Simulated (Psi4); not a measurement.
CH5GaO (charge +1): single-point calculation

CH5GaO, charge +1, multiplicity 2, computed with BP86/cc-pVDZ, UKS (Psi4 1.11).

The run did not end well. The geometry is that of the parent species in another charge or spin state. The geometry comes from this level: PBE0-D4/def2-TZVP.

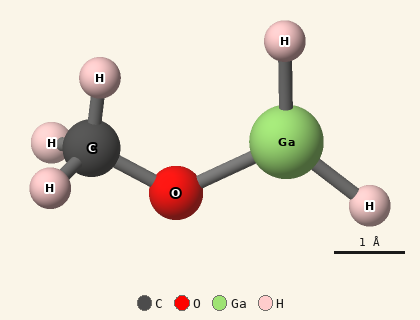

**Figure 1.** The structure as given in the input (ball-and-stick view, seen at a tilt). Sticks mark near contacts.

**Input file (input.in)**
```
memory 1.6 GB

molecule geom {
  1 2
  C     -0.616800     0.972600    -0.422900
  O     -0.705300    -0.273500     0.213500
  Ga     0.703200    -1.302000     0.579300
  H     -1.200200     0.962000    -1.350600
  H      0.414200     1.256200    -0.676600
  H     -1.030600     1.754200     0.224300
  H      2.093900    -0.732800     0.142900
  H      0.341700    -2.636700     1.290100
  units angstrom
  symmetry c1
}

set {
  basis                cc-pVDZ
  reference            uks
  puream               true
  scf_type             pk
  dft_radial_points    99
  dft_spherical_points 590
  maxiter              150
  level_shift          0.3
  level_shift_cutoff   1e-09
  d_convergence        1e-06
}

E, wfn = energy('bp86', return_wfn=True)
print_variables()
```

Machine: 1 thread of Intel Xeon (Granite Rapids), 16 GiB of memory available, shared host.

Command:
```bash
psi4 input.in input.out -n 1
```

**What the program printed**
```
Psi4 1.11 release

   => Loading Basis Set <=

    Name: CC-PVDZ
    Role: ORBITAL
    Keyword: BASIS

         ---------------------------------------------------------
                                   SCF
                              UKS Reference
                        1 Threads,   1525 MiB Core
         ---------------------------------------------------------

  ==> Geometry <==

    Molecular point group: c1
    Full point group: C1

    Geometry (in Angstrom), charge = 1, multiplicity = 2:

       Center              X                  Y                   Z               Mass
    ------------   -----------------  -----------------  -----------------  -----------------
         C           -0.915050382877     1.775240236661    -0.794575640001    12.000000000000
         O           -1.003550382877     0.529140236661    -0.158175640001    15.994914619570
         GA           0.404949617123    -0.499359763339     0.207624359999    68.925573500000
         H           -1.498450382877     1.764640236661    -1.722275640001     1.007825032230
         H            0.115949617123     2.058840236661    -1.048275640001     1.007825032230
         H           -1.328850382877     2.556840236661    -0.147375640001     1.007825032230
         H            1.795649617123     0.069840236661    -0.228775640001     1.007825032230
         H            0.043449617123    -1.834059763339     0.918424359999     1.007825032230

  Running in c1 symmetry.

  Rotational constants: A =      1.27825  B =      0.13378  C =      0.12392 [cm^-1]
  Rotational constants: A =  38320.85908  B =   4010.75428  C =   3715.12425 [MHz]
  Nuclear repulsion =  184.254938676774685

  Charge       = 1
  Multiplicity = 2
  Electrons    = 49
  Nalpha       = 25
  Nbeta        = 24

  ==> Algorithm <==

  SCF Algorithm Type is PK.
  DIIS enabled.
  MOM disabled.
  Fractional occupation disabled.
  Guess Type is SAD.
  Energy threshold   = 1.00e-06
  Density threshold  = 1.00e-06
  Integral threshold = 1.00e-12

  ==> Primary Basis <==

  Basis Set: CC-PVDZ
    Blend: CC-PVDZ
    Number of shells: 38
    Number of basis functions: 80
    Number of Cartesian functions: 84
    Spherical Harmonics?: true
    Max angular momentum: 2

  ==> DFT Potential <==

   => LibXC <=

    Version 7.1.2

   => Composite Functional: BP86 <=

    BP86 GGA Exchange-Correlation Functional

    Deriv               =              1
    GGA                 =           TRUE
    Meta                =          FALSE

    Exchange Hybrid     =          FALSE
    MP2 Hybrid          =          FALSE

   => Exchange Functionals <=

    1.0000     XC_GGA_X_B88

   => Correlation Functionals <=

    1.0000     XC_GGA_C_P86

   => LibXC Density Thresholds  <==

    XC_GGA_C_P86:  1.00E-15
    XC_GGA_X_B88:  1.00E-15

   => Molecular Quadrature <=

    Radial Scheme          =       TREUTLER
    Pruning Scheme         =           NONE
    Nuclear Scheme         =       TREUTLER

    Blocking Scheme        =         OCTREE
    BS radius alpha        =              1
    Pruning alpha          =              1
    Radial Points          =             99
    Spherical Points       =            590
    Total Points           =         444758
    Total Blocks           =           3192
    Max Points             =            256
    Max Functions          =             80
    Weights Tolerance      =       1.00E-15

  ==> Integral Setup <==

  Using in-core PK algorithm.
   Calculation information:
      Number of atoms:                   8
      Number of AO shells:              38
      Number of primitives:            159
      Number of atomic orbitals:        84
      Number of basis functions:        80

      Integral cutoff                 1.00e-12
      Number of threads:                 1

  Performing in-core PK
  Using 10500840 doubles for integral storage.
  We computed 271118 shell quartets total.
  Whereas there are 274911 unique shell quartets.

  ==> DiskJK: Disk-Based J/K Matrices <==

    J tasked:                  Yes
    K tasked:                   No
    wK tasked:                  No
    Memory [MiB]:              312
    Schwarz Cutoff:          1E-12

  Cached 50.0% of DFT collocation blocks in 0.452 [GiB].

  Minimum eigenvalue in the overlap matrix is 1.5893049543E-02.
  Reciprocal condition number of the overlap matrix is 3.1795376715E-03.
    Using symmetric orthogonalization.

  ==> Pre-Iterations <==

  SCF Guess: Superposition of Atomic Densities via on-the-fly atomic UHF (no occupation information).

   -------------------------
    Irrep   Nso     Nmo
   -------------------------
     A         80      80
   -------------------------
    Total      80      80
   -------------------------

  ==> Iterations <==

                        Total Energy        Delta E     RMS |[F,P]|

   @UKS iter SAD: -2037.67855323995650   -2.03768e+03   0.00000e+00
   @UKS iter   1: -2040.32187414286477   -2.64332e+00   1.37748e-02 DIIS/ADIIS/SHIFT
   @UKS iter   2: -2040.75605463024544   -4.34180e-01   1.13989e-02 DIIS/ADIIS/SHIFT
   @UKS iter   3: -2041.02648064367077   -2.70426e-01   2.32014e-03 DIIS/ADIIS/SHIFT
   @UKS iter   4: -2041.04243171221788   -1.59511e-02   9.08513e-04 DIIS/ADIIS/SHIFT
   @UKS iter   5: -2041.04479181389706   -2.36010e-03   1.20995e-04 DIIS/ADIIS/SHIFT
   @UKS iter   6: -2041.04487362773648   -8.18138e-05   4.86590e-05 DIIS/SHIFT
   @UKS iter   7: -2041.04488622566714   -1.25979e-05   2.82216e-05 DIIS/SHIFT
   @UKS iter   8: -2041.04488989234596   -3.66668e-06   8.87059e-06 DIIS/SHIFT
   @UKS iter   9: -2041.04489064707468   -7.54729e-07   3.29110e-06 DIIS/SHIFT
[... 131 lines of further cycles ...]
   @UKS iter 141: -2041.05139267739605   -2.75443e-07   1.17159e-05 DIIS/SHIFT
   @UKS iter 142: -2041.05139281773813   -1.40342e-07   1.19658e-05 DIIS/SHIFT
   @UKS iter 143: -2041.05139294999958   -1.32261e-07   1.21181e-05 DIIS/SHIFT
   @UKS iter 144: -2041.05139309730430   -1.47305e-07   1.22832e-05 DIIS/SHIFT
   @UKS iter 145: -2041.05139328574205   -1.88438e-07   1.17038e-05 DIIS/SHIFT
   @UKS iter 146: -2041.05139307360832    2.12134e-07   1.47433e-05 DIIS/SHIFT
   @UKS iter 147: -2041.05139258754366    4.86065e-07   1.86708e-05 DIIS/SHIFT
   @UKS iter 148: -2041.05139256997131    1.75723e-08   1.86793e-05 DIIS/SHIFT
   @UKS iter 149: -2041.05139275971101   -1.89740e-07   1.75733e-05 DIIS/SHIFT
   @UKS iter 150: -2041.05139243565463    3.24056e-07   1.98025e-05 DIIS/SHIFT

PsiException: Could not converge SCF iterations in 150 iterations.

  Failed to converge.

psi4.driver.p4util.exceptions.SCFConvergenceError: Could not converge SCF iterations in 150 iterations.

Printing out the relevant lines from the Psithon --> Python processed input file:
    core.set_global_option("DFT_SPHERICAL_POINTS", 590)
    core.set_global_option("MAXITER", 150)
    core.set_global_option("LEVEL_SHIFT", 0.3)
    core.set_global_option("LEVEL_SHIFT_CUTOFF", 1e-09)
    core.set_global_option("D_CONVERGENCE", 1e-06)
--> E, wfn = energy('bp86', return_wfn=True)
    print_variables()

!-------------------------------------------------------!
!                                                       !
!  Could not converge SCF iterations in 150 iterations. !
!                                                       !
!-------------------------------------------------------!

    Psi4 run time: 0:02:44.62
```

**Outcome**

| quantity | value |
| --- | --- |
| outcome | not converged |
| wall time | 2.8 min |
| peak memory | 0.97 GiB |

**What went wrong**

The run did not converge: “Could not converge SCF iterations in 150 iterations.” Its last values are not results. Further notes kept with the run: occupations held by overlap or a lasting level shift; may not be the lowest state.
